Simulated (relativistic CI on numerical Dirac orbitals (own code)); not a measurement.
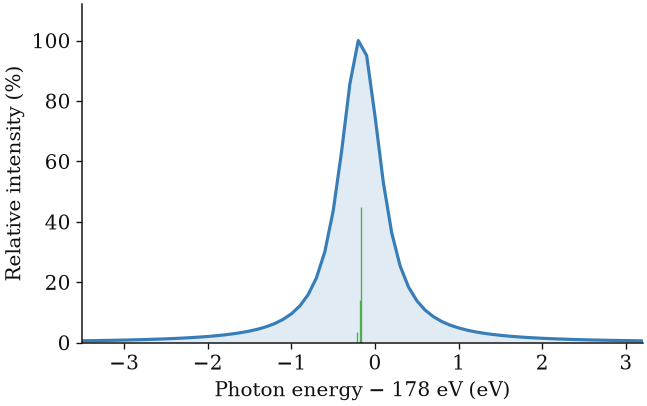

N₄,₅ X-ray absorption of Tm²⁺, [Xe] 4f¹³, in a field of D3h symmetry with B20 = 690, B40 = −420, B60 = −280, B66 = 120 cm⁻¹ (Wybourne parameters). Sticks are the strongest transitions, on a scale of their own. Multiplet model: relativistic Dirac–Coulomb–Breit theory, one configuration a step, Slater integrals scaled by 0.7, 300 K, Voigt broadening (Lorentzian 0.5 eV, Gaussian 0.2 eV full widths), computed with a radial Dirac CI code.

What does the spectrum show?

The main maxima lie at 177.8 eV (100), heights in % of the largest; the centroid is at 177.8 eV. The ground state has S = 0.50.

Caveat: free-ion energies, so absolute edge positions are off by a few eV from solids; core and valence shell share one n, so the strongest features autoionise and are far broader and can lie several eV off in experiment.
